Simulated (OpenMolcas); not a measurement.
## Run report: AlNH4O2, single-point calculation (part 1 of 2)

System: AlNH4O2, multiplicity 3.
Method: HF/STO-3G, UHF (OpenMolcas 26.06).

The geometry is that of the parent species in another charge or spin state. The geometry comes from this level: PBE0-D4/def2-TZVP.

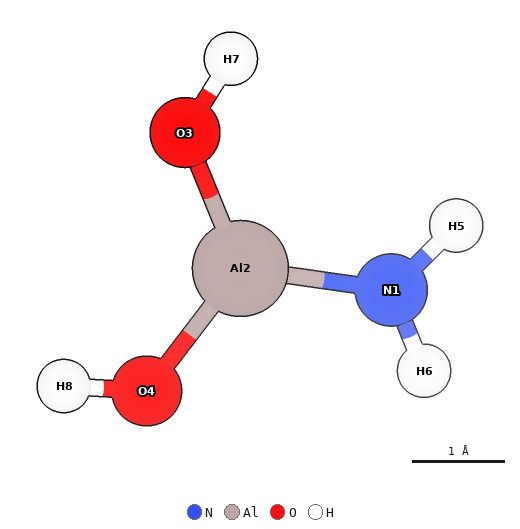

**Figure 1.** The structure (ball-and-stick view, seen at a tilt; atoms are numbered from 1 in the order of the input). Sticks mark near contacts.

**Input file**
```
* AlH4NO2 Hartree-Fock

&GATEWAY
 BasLib=$CurrDir
 BasisSet
 N.STO-3G....
 N1 -0.453400 1.370900 0.159000 angstrom
 End of Basis
 BasisSet
 Al.STO-3G....
 Al2 0.021900 -0.314300 -0.015200 angstrom
 End of Basis
 BasisSet
 O.STO-3G....
 O3 1.569400 -0.806100 -0.500900 angstrom
 O4 -1.140100 -1.496100 0.324200 angstrom
 End of Basis
 BasisSet
 H.STO-3G....
 H5 0.132800 2.170000 -0.009000 angstrom
 H6 -1.372600 1.662000 0.447700 angstrom
 H7 2.287000 -0.213800 -0.712700 angstrom
 H8 -0.952800 -2.429800 0.251200 angstrom
 End of Basis

&SEWARD

&SCF
 UHF
 Spin=3
 Thresholds=1e-10 1e-07 1e-07 1e-05
 PrOrbitals=1 2
```

Hardware: 1 thread of Intel Xeon @ 2.50GHz (Skylake/Cascade Lake), 160 GiB of memory available, shared host.

Launch command:
```bash
export MOLCAS_MEM=1860
pymolcas run.input > run.log
```

**Output**
```
--- Start Module: gateway ---

                                              &GATEWAY

                       available to each process: 1.9 GB of memory, 1 thread

 Basis Set     1 Label: N.STO-3G....
 Basis set is read from library:.
 basistype.tbl is not found

 Basis Set     2 Label: AL.STO-3G....
 Basis set is read from library:.
 basistype.tbl is not found

 Basis Set     3 Label: O.STO-3G....
 Basis set is read from library:.
 basistype.tbl is not found

 Basis Set     4 Label: H.STO-3G....
 Basis set is read from library:.
 basistype.tbl is not found

++    Symmetry information:
      ---------------------

                    Character Table for C1

                             E
                    a        1  x, y, xy, Rz, z, xz, Ry, yz, Rx, I
--

++    Basis set information:
      ----------------------

      Basis set label: N.STO-3G.........

      Electronic valence basis set:
      ------------------
      Associated Effective Charge   7.000000 au
      Associated Actual Charge      7.000000 au
      Nuclear Model: Point charge

      Shell  nPrim  nBasis  Cartesian Spherical Contaminant
         s       6       2        X
         p       3       1        X

      Basis set label: AL.STO-3G.........

      Electronic valence basis set:
      ------------------
      Associated Effective Charge  13.000000 au
      Associated Actual Charge     13.000000 au
      Nuclear Model: Point charge

      Shell  nPrim  nBasis  Cartesian Spherical Contaminant
         s       9       3        X
         p       6       2        X

      Basis set label: O.STO-3G.........

      Electronic valence basis set:
      ------------------
      Associated Effective Charge   8.000000 au
      Associated Actual Charge      8.000000 au
      Nuclear Model: Point charge

      Shell  nPrim  nBasis  Cartesian Spherical Contaminant
         s       6       2        X
         p       3       1        X

      Basis set label: H.STO-3G.........

      Electronic valence basis set:
      ------------------
      Associated Effective Charge   1.000000 au
      Associated Actual Charge      1.000000 au
      Nuclear Model: Point charge

      Shell  nPrim  nBasis  Cartesian Spherical Contaminant
         s       3       1        X
--

++    Molecular structure info:
      -------------------------

                    ************************************************
                    **** Cartesian Coordinates / bohr, angstrom ****
                    ************************************************

     Center  Label                x              y              z                     x              y              z
        1      N1              -0.856802       2.590626       0.300466             -0.453400       1.370900       0.159000
        2      AL2              0.041385      -0.593941      -0.028724              0.021900      -0.314300      -0.015200
        3      O3               2.965736      -1.523308      -0.946564              1.569400      -0.806100      -0.500900
        4      O4              -2.154477      -2.827219       0.612649             -1.140100      -1.496100       0.324200
        5      H5               0.250956       4.100706      -0.017008              0.132800       2.170000      -0.009000
        6      H6              -2.593838       3.140725       0.846030             -1.372600       1.662000       0.447700
        7      H7               4.321804      -0.404023      -1.346808              2.287000      -0.213800      -0.712700
        8      H8              -1.800531      -4.591657       0.474699             -0.952800      -2.429800       0.251200

                    ***************************************
                    *    InterNuclear Distances / bohr    *
                    ***************************************

               1 N1            2 AL2           3 O3            4 O4            5 H5            6 H6
    1 N1       0.000000
    2 AL2      3.325142        0.000000
    3 O3       5.752507        3.202809        0.000000
    4 O4       5.579826        3.196983        5.508894        0.000000
    5 H5       1.899542        4.699337        6.313766        7.360619        0.000000
    6 H6       1.901984        4.653743        7.474989        5.988644        3.123980        0.000000
    7 H7       6.204788        4.482789        1.803306        7.187041        6.215525        8.074644
    8 H8       7.246113        4.430330        5.843976        1.804868        8.944693        7.781834

               7 H7            8 H8
    7 H7       0.000000
    8 H8       7.637875        0.000000

                    *******************************************
                    *    InterNuclear Distances / angstrom    *
                    *******************************************

               1 N1            2 AL2           3 O3            4 O4            5 H5            6 H6
    1 N1       0.000000
    2 AL2      1.759589        0.000000
    3 O3       3.044095        1.694853        0.000000
    4 O4       2.952717        1.691771        2.915181        0.000000
    5 H5       1.005194        2.486782        3.341101        3.895072        0.000000
    6 H6       1.006487        2.462655        3.955594        3.169054        1.653139        0.000000
    7 H7       3.283432        2.372190        0.954268        3.803218        3.289114        4.272918
    8 H8       3.834478        2.344429        3.092499        0.955095        4.733328        4.117969

               7 H7            8 H8
    7 H7       0.000000
    8 H8       4.041790        0.000000

                    **************************************
                    *    Valence Bond Angles / degree    *
                    **************************************
                          Atom centers                 Phi
                      5 H5       1 N1       6 H6       110.52
--

            Nuclear Potential Energy            161.69870151 au

--- Stop Module: gateway /rc=_RC_ALL_IS_WELL_ ---

--- Start Module: seward ---

                                              &SEWARD

                       available to each process: 1.9 GB of memory, 1 thread

               SEWARD will generate:
                  Multipole Moment integrals up to order  2
                  Kinetic Energy integrals
                  Nuclear Attraction integrals (point charge)
                  One-Electron Hamiltonian integrals
                  Velocity integrals
                  Orbital angular momentum around (  0.0295  -0.6113  -0.0253 )
                  Velocity quadrupole around (  0.0295  -0.6113  -0.0253 )
                  Two-Electron Repulsion integrals

                   Integrals are discarded if absolute value <: 1.00E-14
                   Integral cutoff threshold is set to       <: 1.00E-16

            Nuclear Potential Energy            161.69870151 au

      Basis set specifications :
      Symmetry species         a
      Basis functions           28

--- Stop Module: seward /rc=_RC_ALL_IS_WELL_ ---

--- Start Module: scf ---

                                                &SCF

                       available to each process: 1.9 GB of memory, 1 thread

++    Input section:
      --------------

      Header of the integral files:

      Cartesian coordinates in angstrom:
      -----------------------------------------------------
      No.  Label        X            Y            Z
      -----------------------------------------------------
       1   N1        -0.45340000   1.37090000   0.15900000
       2   AL2        0.02190000  -0.31430000  -0.01520000
       3   O3         1.56940000  -0.80610000  -0.50090000
       4   O4        -1.14010000  -1.49610000   0.32420000
       5   H5         0.13280000   2.17000000  -0.00900000
       6   H6        -1.37260000   1.66200000   0.44770000
       7   H7         2.28700000  -0.21380000  -0.71270000
       8   H8        -0.95280000  -2.42980000   0.25120000
      -----------------------------------------------------
      Nuclear repulsion energy =  161.69870151
--

++    Orbital specifications:
      -----------------------

      Symmetry species               1
                                     a
      Frozen orbitals                0
      Start temperature = 0.500
      End temperature   = 0.010
      Temperature Factor= 0.460
      Deleted orbitals               0
      Total number of orbitals      28
      Number of basis functions     28
--

      Molecular charge                           0.000

++    Optimization specifications:
      ----------------------------

      SCF Algorithm: Conventional USCF
      D(i)-D(i-1) density differences are used
      Number of density matrices in core                 5
      Maximum number of NDDO SCF iterations            400
      Maximum number of HF SCF iterations              400
      Threshold for SCF energy change             1.00E-10
      Threshold for density matrix                1.00E-07
      Threshold for Fock matrix                   1.00E-07
      Threshold for linear dependence             1.00E-09
      Threshold at which DIIS is turned on        1.50E-01
      Maximum depth in the DIIS procedure                5
      Maximum depth in the BFGS Hessian update          30
      Threshold at which QNR/C2DIIS is turned on  7.50E-02
      Threshold for Norm(delta) (QNR/C2DIIS)      1.00E-05
      All orbitals punched on: UHFORB
--

      Input vectors read from INPORB
      Orbital file label: *Guess orbitals

++ Convergence information
                               UHF SCF        iterations: Energy and convergence statistics

Iter     Tot. SCF        One-elec.       Two-elec.     Energy      Max Dij or  Max Fij      DNorm      TNorm      AccCon     Time
         Energy          Energy          Energy        Change      Delta Norm                                                in Sec.
   1  -435.722453252  -935.449754462   338.028599698   0.00E+00    8.87E-02*   7.28E-01*    1.05E+01   9.23E+01   None         0.
   2  -439.936210271  -941.712021132   340.077109349  -4.21E+00*   3.93E-01*   1.99E-01*    5.39E+00   9.22E+01   EDIIS        0.
   3  -440.749188304  -938.841564686   336.393674869  -8.13E-01*   3.48E-01*   2.97E-01*    4.44E+00   9.19E+01   EDIIS        0.
   4  -442.005818869  -943.086410540   339.381890158  -1.26E+00*   3.46E-01*   3.58E-01*    4.07E+00   9.22E+01   EDIIS        0.
   5  -442.147767440  -941.030667677   337.184198724  -1.42E-01*   9.77E-02*   1.00E-01*    3.80E+00   9.20E+01   EDIIS        0.
   6  -442.479306541  -942.345875738   338.167867684  -3.32E-01*   1.95E-01*   1.48E-01*    1.59E+00   9.21E+01   EDIIS        0.
   7  -442.532893684  -942.131077934   337.899482737  -5.36E-02*   1.94E-01*   4.12E-02*    1.44E+00   9.21E+01   EDIIS        0.
   8  -442.541793889  -942.118689599   337.878194197  -8.90E-03*   5.88E-02*   1.41E-02*    3.60E-01   9.21E+01   EDIIS        0.

       Fermi aufbau procedure completed!
      nOcc(alpha)=   21
      nOcc(beta) =   19

   9  -442.544060034  -942.090624507   337.847862961  -2.27E-03*   3.89E-02*   1.23E-02*    2.88E-01   9.21E+01   c2DIIS       0.
  10  -442.544818054  -942.078922665   337.835403098  -7.58E-04*   2.64E-02*   3.38E-03*    1.02E-01   9.21E+01   QNRc2DIIS    0.
  11  -442.544966169  -942.069487749   337.825820067  -1.48E-04*   3.80E-02*   2.04E-03*    7.65E-02   9.21E+01   QNRc2DIIS    0.
  12  -442.545044189  -942.058605060   337.814859358  -7.80E-05*   2.86E-03*   3.91E-04*    1.06E-01   9.21E+01   QNRc2DIIS    0.
  13  -442.545046185  -942.057321538   337.813573840  -2.00E-06*   3.96E-03*   1.83E-04*    7.26E-03   9.21E+01   QNRc2DIIS    0.
  14  -442.545047243  -942.055682626   337.811933871  -1.06E-06*   2.81E-04*   5.33E-05*    1.11E-02   9.21E+01   QNRc2DIIS    0.
  15  -442.545047268  -942.055506639   337.811757859  -2.45E-08*   4.10E-04*   3.19E-05*    7.06E-04   9.21E+01   QNRc2DIIS    0.
  16  -442.545047285  -942.055361620   337.811612822  -1.76E-08*   3.98E-05*   7.31E-06*    8.13E-04   9.21E+01   QNRc2DIIS    0.
  17  -442.545047286  -942.055347862   337.811599064  -5.06E-10*   4.78E-05*   5.05E-06*    8.03E-05   9.21E+01   QNRc2DIIS    0.
  18  -442.545047286  -942.055339107   337.811590309  -2.45E-10*   2.39E-06    2.96E-07*    9.80E-05   9.21E+01   QNRc2DIIS    0.
  19  -442.545047286  -942.055337434   337.811588635  -2.16E-12    3.90E-06    1.90E-07*    7.06E-06   9.21E+01   QNRc2DIIS    0.
  20  -442.545047286  -942.055334956   337.811586157  -1.36E-12    6.10E-07    6.32E-08     1.18E-05   9.21E+01   QNRc2DIIS    0.

       Convergence after  20 Iterations
--

 *****************************************************************************************************************************
 *                                             SCF/KS-DFT Program, Final results                                             *
 *                                                       Final Results                                                       *
 *****************************************************************************************************************************

::    Total SCF energy                               -442.5450472859
      One-electron energy                            -942.0553349556
      Two-electron energy                             337.8115861569
      Nuclear repulsion energy                        161.6987015127
      Kinetic energy (interpolated)                   439.8669577206
      Virial theorem                                    1.0060884081
      Total spin, S(S+1)                                2.0118037873
      Total spin, S                                     1.0039294489
      Max non-diagonal density matrix element           0.0000003937
      Max non-diagonal Fock matrix element              0.0000000200

      All orbitals with orbital energies smaller than  E(LUMO)+0.5 are printed

++    Molecular orbitals:
      -------------------

      Title: UHF orbitals (alpha)

      Molecular orbitals for symmetry species 1: a
```

Run time: the OpenMolcas run behind this (8 atoms in its input) needed 2.6 s of wall time on one thread of Intel Xeon Platinum 8259CL (Skylake/Cascade Lake). The machine was shared, so the time is rough.
